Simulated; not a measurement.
C₂H₁₁NOSi: molecular dynamics (part 1 of 3)

The run: molecular dynamics of C₂H₁₁NOSi. Method and program: RKS revPBE/6-31G*.

It belongs to a series of runs on one base structure; here: dynamics from the highest image of the converged band.

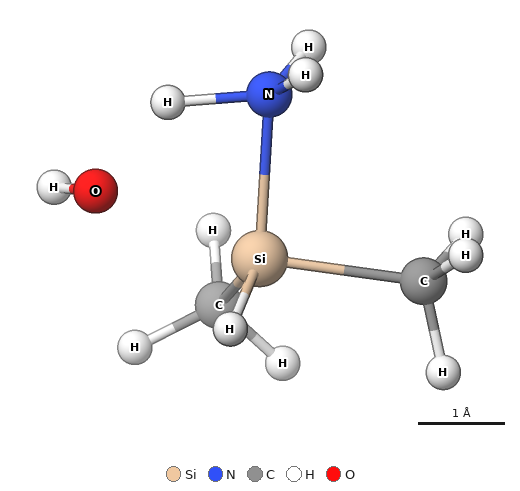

**Figure 1.** The input geometry (ball-and-stick view, seen at a tilt).

## Input
```yaml
crystal:
  periodic: [false, false, false]
  atoms:
    - { symbol: Si, position_ang: [-0.311456, 0.025387, -0.417853] }
    - { symbol: "N", position_ang: [0.230262, 1.656329, 0.542251] }
    - { symbol: C, position_ang: [-1.574752, -0.548884, 0.944891] }
    - { symbol: C, position_ang: [0.898539, -1.46435, -0.431361] }
    - { symbol: H, position_ang: [-1.258626, 0.290486, -1.554103] }
    - { symbol: H, position_ang: [0.935026, 1.785298, -0.412826] }
    - { symbol: O, position_ang: [1.067463, 1.104989, -1.571831] }
    - { symbol: H, position_ang: [-0.518095, 2.349337, 0.663298] }
    - { symbol: H, position_ang: [0.66964, 1.492098, 1.455361] }
    - { symbol: H, position_ang: [-2.099479, -1.466363, 0.613703] }
    - { symbol: H, position_ang: [-1.093652, -0.78814, 1.913968] }
    - { symbol: H, position_ang: [-2.356696, 0.209442, 1.143404] }
    - { symbol: H, position_ang: [1.290993, -1.659626, -1.44383] }
    - { symbol: H, position_ang: [1.767858, -1.266262, 0.225335] }
    - { symbol: H, position_ang: [0.414038, -2.382197, -0.05578] }
    - { symbol: H, position_ang: [1.938837, 0.662555, -1.614626] }
basis:
  gaussian: { orbitals: "6-31G*" }
hamiltonian:
  xc: revpbe
md:
  timestep: 0.5
  n_steps: 200
  ensemble: nve
  temperature: 100.0
  initial_velocities: maxwell_boltzmann
  seed: 10559
```

Machine: 2 threads of AMD EPYC (Zen 3), 16 GiB of memory available, shared host.

Command:
```bash
dft run input.yaml --threads 2 --pin off --max-ram 3072MiB --backend cpu --events-out ev --progress --plain --runs-dir out
```

## What the program printed
```
Engine: dft, x86_64-unknown-linux-gnu
Functional definition: revPBE
  parameter kappa = 1.245
  parameter beta = 0.06672455060314922
  exchange = pbe_x(kappa = kappa, mu = beta*pi^2/3)
  correlation = pbe_c(beta = beta)
1355 factors; their error is unknown
mean field evaluation 1: about -13646.4827 eV, gradient 9.2e1 eV
mean field evaluation 2: about -13612.4109 eV, gradient 1.5e2 eV
mean field evaluation 4: about -13663.8389 eV, gradient 9.1e0 eV
mean field evaluation 8: about -13664.0098 eV, gradient 2.4e-1 eV
mean field evaluation 16: about -13663.9203 eV, gradient 3.6e-4 eV
mean field -13663.92026620 eV, -502.1398080449 hartree, gradient 4.3e-5 eV, S^2 0.000000; 0 other end points of the search recorded, 0 dependent functions left out
the calculation of the forces begins
reference -13663.92030303 eV, -502.1398093986 hartree; 26, 26 occupied and 75, 75 virtual orbitals, 1355 factors
md step     0: t =     0.00 fs  T =   100.0 K  F+E_penalty+E_count = -13663.92026620 eV  E_kin = 0.180964 eV  conserved = -13663.73930220 eV  (29 SCF iters)
these checks for a lower state are left out or cut short: starts, cluster_reference, orbital_swaps, neighbouring_geometries, increment
1355 factors; their error is unknown
mean field -13663.91624130 eV, -502.1396601327 hartree, gradient 1.8e-5 eV, S^2 0.000000; 0 other end points of the search recorded, 0 dependent functions left out
the calculation of the forces begins
reference -13663.91627818 eV, -502.1396614879 hartree; 26, 26 occupied and 75, 75 virtual orbitals, 1355 factors
md step     1: t =     0.50 fs  T =    97.8 K  F+E_penalty+E_count = -13663.91624130 eV  E_kin = 0.176996 eV  conserved = -13663.73924520 eV  (32 SCF iters)
[... from here on the SCF iterations and repeated set-up lines of each step are left out, up to the last step ...]
md step     2: t =     1.00 fs  T =    91.7 K  F+E_penalty+E_count = -13663.90507637 eV  E_kin = 0.165991 eV  conserved = -13663.73908529 eV  (32 SCF iters)
md step     3: t =     1.50 fs  T =    83.1 K  F+E_penalty+E_count = -13663.88928631 eV  E_kin = 0.150415 eV  conserved = -13663.73887162 eV  (32 SCF iters)
md step     4: t =     2.00 fs  T =    73.8 K  F+E_penalty+E_count = -13663.87222634 eV  E_kin = 0.133558 eV  conserved = -13663.73866862 eV  (32 SCF iters)
md step     5: t =     2.50 fs  T =    65.5 K  F+E_penalty+E_count = -13663.85708404 eV  E_kin = 0.118551 eV  conserved = -13663.73853296 eV  (32 SCF iters)
md step     6: t =     3.00 fs  T =    59.4 K  F+E_penalty+E_count = -13663.84600265 eV  E_kin = 0.107511 eV  conserved = -13663.73849179 eV  (32 SCF iters)
md step     7: t =     3.50 fs  T =    55.9 K  F+E_penalty+E_count = -13663.83965256 eV  E_kin = 0.101116 eV  conserved = -13663.73853652 eV  (32 SCF iters)
md step     8: t =     4.00 fs  T =    54.6 K  F+E_penalty+E_count = -13663.83735184 eV  E_kin = 0.098719 eV  conserved = -13663.73863264 eV  (32 SCF iters)
md step     9: t =     4.50 fs  T =    54.6 K  F+E_penalty+E_count = -13663.83759810 eV  E_kin = 0.098861 eV  conserved = -13663.73873699 eV  (32 SCF iters)
md step    10: t =     5.00 fs  T =    55.2 K  F+E_penalty+E_count = -13663.83874494 eV  E_kin = 0.099931 eV  conserved = -13663.73881377 eV  (32 SCF iters)
md step    11: t =     5.50 fs  T =    55.7 K  F+E_penalty+E_count = -13663.83957132 eV  E_kin = 0.100728 eV  conserved = -13663.73884309 eV  (32 SCF iters)
md step    12: t =     6.00 fs  T =    55.7 K  F+E_penalty+E_count = -13663.83959996 eV  E_kin = 0.100776 eV  conserved = -13663.73882359 eV  (32 SCF iters)
md step    13: t =     6.50 fs  T =    55.5 K  F+E_penalty+E_count = -13663.83912608 eV  E_kin = 0.100357 eV  conserved = -13663.73876877 eV  (32 SCF iters)
md step    14: t =     7.00 fs  T =    55.4 K  F+E_penalty+E_count = -13663.83899680 eV  E_kin = 0.100293 eV  conserved = -13663.73870377 eV  (31 SCF iters)
md step    15: t =     7.50 fs  T =    56.1 K  F+E_penalty+E_count = -13663.84021376 eV  E_kin = 0.101556 eV  conserved = -13663.73865754 eV  (32 SCF iters)
md step    16: t =     8.00 fs  T =    57.9 K  F+E_penalty+E_count = -13663.84347647 eV  E_kin = 0.104822 eV  conserved = -13663.73865420 eV  (32 SCF iters)
md step    17: t =     8.50 fs  T =    60.8 K  F+E_penalty+E_count = -13663.84880932 eV  E_kin = 0.110106 eV  conserved = -13663.73870347 eV  (32 SCF iters)
md step    18: t =     9.00 fs  T =    64.4 K  F+E_penalty+E_count = -13663.85541554 eV  E_kin = 0.116620 eV  conserved = -13663.73879575 eV  (29 SCF iters)
md step    19: t =     9.50 fs  T =    67.9 K  F+E_penalty+E_count = -13663.86183349 eV  E_kin = 0.122929 eV  conserved = -13663.73890424 eV  (32 SCF iters)
md step    20: t =    10.00 fs  T =    70.4 K  F+E_penalty+E_count = -13663.86635316 eV  E_kin = 0.127358 eV  conserved = -13663.73899556 eV  (32 SCF iters)
md step    21: t =    10.50 fs  T =    71.0 K  F+E_penalty+E_count = -13663.86753326 eV  E_kin = 0.128491 eV  conserved = -13663.73904261 eV  (32 SCF iters)
md step    22: t =    11.00 fs  T =    69.4 K  F+E_penalty+E_count = -13663.86462377 eV  E_kin = 0.125591 eV  conserved = -13663.73903303 eV  (32 SCF iters)
md step    23: t =    11.50 fs  T =    65.6 K  F+E_penalty+E_count = -13663.85776364 eV  E_kin = 0.118794 eV  conserved = -13663.73896949 eV  (32 SCF iters)
md step    24: t =    12.00 fs  T =    60.3 K  F+E_penalty+E_count = -13663.84794137 eV  E_kin = 0.109075 eV  conserved = -13663.73886619 eV  (32 SCF iters)
md step    25: t =    12.50 fs  T =    54.2 K  F+E_penalty+E_count = -13663.83677970 eV  E_kin = 0.098037 eV  conserved = -13663.73874282 eV  (32 SCF iters)
md step    26: t =    13.00 fs  T =    48.4 K  F+E_penalty+E_count = -13663.82622090 eV  E_kin = 0.087598 eV  conserved = -13663.73862253 eV  (32 SCF iters)
md step    27: t =    13.50 fs  T =    44.0 K  F+E_penalty+E_count = -13663.81815853 eV  E_kin = 0.079630 eV  conserved = -13663.73852866 eV  (31 SCF iters)
md step    28: t =    14.00 fs  T =    41.8 K  F+E_penalty+E_count = -13663.81406889 eV  E_kin = 0.075589 eV  conserved = -13663.73847998 eV  (32 SCF iters)
md step    29: t =    14.50 fs  T =    42.1 K  F+E_penalty+E_count = -13663.81471867 eV  E_kin = 0.076234 eV  conserved = -13663.73848498 eV  (32 SCF iters)
md step    30: t =    15.00 fs  T =    45.0 K  F+E_penalty+E_count = -13663.82003169 eV  E_kin = 0.081493 eV  conserved = -13663.73853901 eV  (32 SCF iters)
md step    31: t =    15.50 fs  T =    50.0 K  F+E_penalty+E_count = -13663.82915677 eV  E_kin = 0.090529 eV  conserved = -13663.73862754 eV  (32 SCF iters)
md step    32: t =    16.00 fs  T =    56.4 K  F+E_penalty+E_count = -13663.84070697 eV  E_kin = 0.101979 eV  conserved = -13663.73872827 eV  (32 SCF iters)
md step    33: t =    16.50 fs  T =    63.2 K  F+E_penalty+E_count = -13663.85310939 eV  E_kin = 0.114291 eV  conserved = -13663.73881804 eV  (32 SCF iters)
md step    34: t =    17.00 fs  T =    69.7 K  F+E_penalty+E_count = -13663.86497722 eV  E_kin = 0.126100 eV  conserved = -13663.73887749 eV  (32 SCF iters)
md step    35: t =    17.50 fs  T =    75.4 K  F+E_penalty+E_count = -13663.87542550 eV  E_kin = 0.136531 eV  conserved = -13663.73889488 eV  (32 SCF iters)
md step    36: t =    18.00 fs  T =    80.3 K  F+E_penalty+E_count = -13663.88425639 eV  E_kin = 0.145385 eV  conserved = -13663.73887115 eV  (32 SCF iters)
md step    37: t =    18.50 fs  T =    84.6 K  F+E_penalty+E_count = -13663.89194132 eV  E_kin = 0.153118 eV  conserved = -13663.73882295 eV  (30 SCF iters)
md step    38: t =    19.00 fs  T =    88.7 K  F+E_penalty+E_count = -13663.89936008 eV  E_kin = 0.160580 eV  conserved = -13663.73878033 eV  (31 SCF iters)
md step    39: t =    19.50 fs  T =    93.1 K  F+E_penalty+E_count = -13663.90733253 eV  E_kin = 0.168555 eV  conserved = -13663.73877730 eV  (30 SCF iters)
md step    40: t =    20.00 fs  T =    98.0 K  F+E_penalty+E_count = -13663.91609253 eV  E_kin = 0.177257 eV  conserved = -13663.73883601 eV  (31 SCF iters)
md step    41: t =    20.50 fs  T =   102.8 K  F+E_penalty+E_count = -13663.92495161 eV  E_kin = 0.186001 eV  conserved = -13663.73895031 eV  (31 SCF iters)
md step    42: t =    21.00 fs  T =   106.8 K  F+E_penalty+E_count = -13663.93239876 eV  E_kin = 0.193321 eV  conserved = -13663.73907822 eV  (31 SCF iters)
md step    43: t =    21.50 fs  T =   109.2 K  F+E_penalty+E_count = -13663.93672504 eV  E_kin = 0.197568 eV  conserved = -13663.73915688 eV  (30 SCF iters)
md step    44: t =    22.00 fs  T =   109.3 K  F+E_penalty+E_count = -13663.93696129 eV  E_kin = 0.197829 eV  conserved = -13663.73913213 eV  (31 SCF iters)
md step    45: t =    22.50 fs  T =   107.6 K  F+E_penalty+E_count = -13663.93367162 eV  E_kin = 0.194679 eV  conserved = -13663.73899269 eV  (32 SCF iters)
md step    46: t =    23.00 fs  T =   105.2 K  F+E_penalty+E_count = -13663.92910714 eV  E_kin = 0.190323 eV  conserved = -13663.73878412 eV  (31 SCF iters)
md step    47: t =    23.50 fs  T =   103.8 K  F+E_penalty+E_count = -13663.92651766 eV  E_kin = 0.187927 eV  conserved = -13663.73859111 eV  (32 SCF iters)
md step    48: t =    24.00 fs  T =   105.2 K  F+E_penalty+E_count = -13663.92889324 eV  E_kin = 0.190401 eV  conserved = -13663.73849232 eV  (32 SCF iters)
md step    49: t =    24.50 fs  T =   110.1 K  F+E_penalty+E_count = -13663.93777581 eV  E_kin = 0.199253 eV  conserved = -13663.73852240 eV  (32 SCF iters)
md step    50: t =    25.00 fs  T =   118.3 K  F+E_penalty+E_count = -13663.95272221 eV  E_kin = 0.214062 eV  conserved = -13663.73866045 eV  (32 SCF iters)
md step    51: t =    25.50 fs  T =   128.6 K  F+E_penalty+E_count = -13663.97159345 eV  E_kin = 0.232743 eV  conserved = -13663.73885057 eV  (31 SCF iters)
md step    52: t =    26.00 fs  T =   139.5 K  F+E_penalty+E_count = -13663.99139234 eV  E_kin = 0.252361 eV  conserved = -13663.73903173 eV  (32 SCF iters)
md step    53: t =    26.50 fs  T =   149.2 K  F+E_penalty+E_count = -13664.00920999 eV  E_kin = 0.270051 eV  conserved = -13663.73915855 eV  (32 SCF iters)
md step    54: t =    27.00 fs  T =   156.8 K  F+E_penalty+E_count = -13664.02296308 eV  E_kin = 0.283757 eV  conserved = -13663.73920647 eV  (32 SCF iters)
md step    55: t =    27.50 fs  T =   161.7 K  F+E_penalty+E_count = -13664.03181472 eV  E_kin = 0.292645 eV  conserved = -13663.73916934 eV  (32 SCF iters)
md step    56: t =    28.00 fs  T =   164.3 K  F+E_penalty+E_count = -13664.03629328 eV  E_kin = 0.297236 eV  conserved = -13663.73905739 eV  (32 SCF iters)
md step    57: t =    28.50 fs  T =   165.4 K  F+E_penalty+E_count = -13664.03814106 eV  E_kin = 0.299246 eV  conserved = -13663.73889462 eV  (29 SCF iters)
md step    58: t =    29.00 fs  T =   166.4 K  F+E_penalty+E_count = -13664.03992085 eV  E_kin = 0.301203 eV  conserved = -13663.73871782 eV  (32 SCF iters)
md step    59: t =    29.50 fs  T =   169.0 K  F+E_penalty+E_count = -13664.04442038 eV  E_kin = 0.305850 eV  conserved = -13663.73857058 eV  (32 SCF iters)
md step    60: t =    30.00 fs  T =   174.3 K  F+E_penalty+E_count = -13664.05395584 eV  E_kin = 0.315461 eV  conserved = -13663.73849437 eV  (31 SCF iters)
md step    61: t =    30.50 fs  T =   183.0 K  F+E_penalty+E_count = -13664.06972059 eV  E_kin = 0.331202 eV  conserved = -13663.73851864 eV  (32 SCF iters)
md step    62: t =    31.00 fs  T =   194.9 K  F+E_penalty+E_count = -13664.09132983 eV  E_kin = 0.352675 eV  conserved = -13663.73865485 eV  (32 SCF iters)
md step    63: t =    31.50 fs  T =   208.8 K  F+E_penalty+E_count = -13664.11666522 eV  E_kin = 0.377772 eV  conserved = -13663.73889288 eV  (32 SCF iters)
md step    64: t =    32.00 fs  T =   222.6 K  F+E_penalty+E_count = -13664.14207860 eV  E_kin = 0.402881 eV  conserved = -13663.73919807 eV  (32 SCF iters)
md step    65: t =    32.50 fs  T =   234.0 K  F+E_penalty+E_count = -13664.16299431 eV  E_kin = 0.423487 eV  conserved = -13663.73950731 eV  (32 SCF iters)
md step    66: t =    33.00 fs  T =   240.5 K  F+E_penalty+E_count = -13664.17495227 eV  E_kin = 0.435226 eV  conserved = -13663.73972673 eV  (32 SCF iters)
md step    67: t =    33.50 fs  T =   240.6 K  F+E_penalty+E_count = -13664.17508672 eV  E_kin = 0.435342 eV  conserved = -13663.73974464 eV  (32 SCF iters)
md step    68: t =    34.00 fs  T =   234.5 K  F+E_penalty+E_count = -13664.16379502 eV  E_kin = 0.424317 eV  conserved = -13663.73947771 eV  (31 SCF iters)
md step    69: t =    34.50 fs  T =   224.8 K  F+E_penalty+E_count = -13664.14584733 eV  E_kin = 0.406891 eV  conserved = -13663.73895611 eV  (31 SCF iters)
md step    70: t =    35.00 fs  T =   216.2 K  F+E_penalty+E_count = -13664.12970707 eV  E_kin = 0.391322 eV  conserved = -13663.73838503 eV  (31 SCF iters)
md step    71: t =    35.50 fs  T =   213.4 K  F+E_penalty+E_count = -13664.12429672 eV  E_kin = 0.386224 eV  conserved = -13663.73807272 eV  (32 SCF iters)
md step    72: t =    36.00 fs  T =   218.9 K  F+E_penalty+E_count = -13664.13441939 eV  E_kin = 0.396213 eV  conserved = -13663.73820686 eV  (32 SCF iters)
md step    73: t =    36.50 fs  T =   231.7 K  F+E_penalty+E_count = -13664.15804754 eV  E_kin = 0.419360 eV  conserved = -13663.73868733 eV  (31 SCF iters)
md step    74: t =    37.00 fs  T =   247.9 K  F+E_penalty+E_count = -13664.18780457 eV  E_kin = 0.448591 eV  conserved = -13663.73921406 eV  (31 SCF iters)
md step    75: t =    37.50 fs  T =   263.0 K  F+E_penalty+E_count = -13664.21538590 eV  E_kin = 0.475851 eV  conserved = -13663.73953508 eV  (32 SCF iters)
md step    76: t =    38.00 fs  T =   274.0 K  F+E_penalty+E_count = -13664.23541240 eV  E_kin = 0.495824 eV  conserved = -13663.73958798 eV  (29 SCF iters)
md step    77: t =    38.50 fs  T =   280.2 K  F+E_penalty+E_count = -13664.24657396 eV  E_kin = 0.507119 eV  conserved = -13663.73945480 eV  (31 SCF iters)
md step    78: t =    39.00 fs  T =   282.6 K  F+E_penalty+E_count = -13664.25057386 eV  E_kin = 0.511330 eV  conserved = -13663.73924402 eV  (32 SCF iters)
md step    79: t =    39.50 fs  T =   282.7 K  F+E_penalty+E_count = -13664.25052953 eV  E_kin = 0.511507 eV  conserved = -13663.73902241 eV  (31 SCF iters)
md step    80: t =    40.00 fs  T =   282.4 K  F+E_penalty+E_count = -13664.24988778 eV  E_kin = 0.511071 eV  conserved = -13663.73881698 eV  (31 SCF iters)
md step    81: t =    40.50 fs  T =   283.6 K  F+E_penalty+E_count = -13664.25190579 eV  E_kin = 0.513258 eV  conserved = -13663.73864738 eV  (31 SCF iters)
md step    82: t =    41.00 fs  T =   287.7 K  F+E_penalty+E_count = -13664.25926357 eV  E_kin = 0.520715 eV  conserved = -13663.73854879 eV  (30 SCF iters)
md step    83: t =    41.50 fs  T =   295.6 K  F+E_penalty+E_count = -13664.27348523 eV  E_kin = 0.534916 eV  conserved = -13663.73856948 eV  (31 SCF iters)
md step    84: t =    42.00 fs  T =   306.9 K  F+E_penalty+E_count = -13664.29421002 eV  E_kin = 0.555463 eV  conserved = -13663.73874717 eV  (30 SCF iters)
md step    85: t =    42.50 fs  T =   320.3 K  F+E_penalty+E_count = -13664.31866655 eV  E_kin = 0.579590 eV  conserved = -13663.73907675 eV  (31 SCF iters)
md step    86: t =    43.00 fs  T =   332.9 K  F+E_penalty+E_count = -13664.34184124 eV  E_kin = 0.602361 eV  conserved = -13663.73948072 eV  (30 SCF iters)
md step    87: t =    43.50 fs  T =   341.5 K  F+E_penalty+E_count = -13664.35776433 eV  E_kin = 0.617962 eV  conserved = -13663.73980246 eV  (31 SCF iters)
md step    88: t =    44.00 fs  T =   343.8 K  F+E_penalty+E_count = -13664.36195237 eV  E_kin = 0.622102 eV  conserved = -13663.73985026 eV  (30 SCF iters)
md step    89: t =    44.50 fs  T =   339.7 K  F+E_penalty+E_count = -13664.35424205 eV  E_kin = 0.614727 eV  conserved = -13663.73951480 eV  (31 SCF iters)
md step    90: t =    45.00 fs  T =   332.3 K  F+E_penalty+E_count = -13664.34023881 eV  E_kin = 0.601333 eV  conserved = -13663.73890556 eV  (30 SCF iters)
md step    91: t =    45.50 fs  T =   326.7 K  F+E_penalty+E_count = -13664.32947679 eV  E_kin = 0.591121 eV  conserved = -13663.73835559 eV  (30 SCF iters)
md step    92: t =    46.00 fs  T =   327.3 K  F+E_penalty+E_count = -13664.33040839 eV  E_kin = 0.592212 eV  conserved = -13663.73819602 eV  (30 SCF iters)
md step    93: t =    46.50 fs  T =   335.5 K  F+E_penalty+E_count = -13664.34554659 eV  E_kin = 0.607068 eV  conserved = -13663.73847826 eV  (31 SCF iters)
md step    94: t =    47.00 fs  T =   349.1 K  F+E_penalty+E_count = -13664.37065034 eV  E_kin = 0.631688 eV  conserved = -13663.73896263 eV  (30 SCF iters)
md step    95: t =    47.50 fs  T =   364.1 K  F+E_penalty+E_count = -13664.39816887 eV  E_kin = 0.658807 eV  conserved = -13663.73936178 eV  (29 SCF iters)
md step    96: t =    48.00 fs  T =   376.9 K  F+E_penalty+E_count = -13664.42156506 eV  E_kin = 0.682027 eV  conserved = -13663.73953807 eV  (30 SCF iters)
md step    97: t =    48.50 fs  T =   385.8 K  F+E_penalty+E_count = -13664.43759633 eV  E_kin = 0.698091 eV  conserved = -13663.73950560 eV  (29 SCF iters)
md step    98: t =    49.00 fs  T =   390.7 K  F+E_penalty+E_count = -13664.44632305 eV  E_kin = 0.706985 eV  conserved = -13663.73933846 eV  (30 SCF iters)
md step    99: t =    49.50 fs  T =   392.9 K  F+E_penalty+E_count = -13664.45006759 eV  E_kin = 0.710957 eV  conserved = -13663.73911057 eV  (30 SCF iters)
md step   100: t =    50.00 fs  T =   394.2 K  F+E_penalty+E_count = -13664.45226174 eV  E_kin = 0.713381 eV  conserved = -13663.73888107 eV  (31 SCF iters)
md step   101: t =    50.50 fs  T =   396.6 K  F+E_penalty+E_count = -13664.45646410 eV  E_kin = 0.717765 eV  conserved = -13663.73869893 eV  (31 SCF iters)
md step   102: t =    51.00 fs  T =   401.7 K  F+E_penalty+E_count = -13664.46552623 eV  E_kin = 0.726920 eV  conserved = -13663.73860649 eV  (30 SCF iters)
md step   103: t =    51.50 fs  T =   410.2 K  F+E_penalty+E_count = -13664.48088246 eV  E_kin = 0.742246 eV  conserved = -13663.73863690 eV  (30 SCF iters)
md step   104: t =    52.00 fs  T =   421.7 K  F+E_penalty+E_count = -13664.50201650 eV  E_kin = 0.763210 eV  conserved = -13663.73880603 eV  (30 SCF iters)
md step   105: t =    52.50 fs  T =   435.0 K  F+E_penalty+E_count = -13664.52624234 eV  E_kin = 0.787145 eV  conserved = -13663.73909703 eV  (30 SCF iters)
md step   106: t =    53.00 fs  T =   447.4 K  F+E_penalty+E_count = -13664.54903624 eV  E_kin = 0.809595 eV  conserved = -13663.73944091 eV  (31 SCF iters)
md step   107: t =    53.50 fs  T =   456.2 K  F+E_penalty+E_count = -13664.56519528 eV  E_kin = 0.825488 eV  conserved = -13663.73970697 eV  (30 SCF iters)
```

Time and hardware: the revPBE/6-31G* dynamics run behind this (16 atoms in its input) took 7.5 min on 2 threads of AMD EPYC 7R13 (Zen 3). The machine was shared with other jobs. The program was a development build.
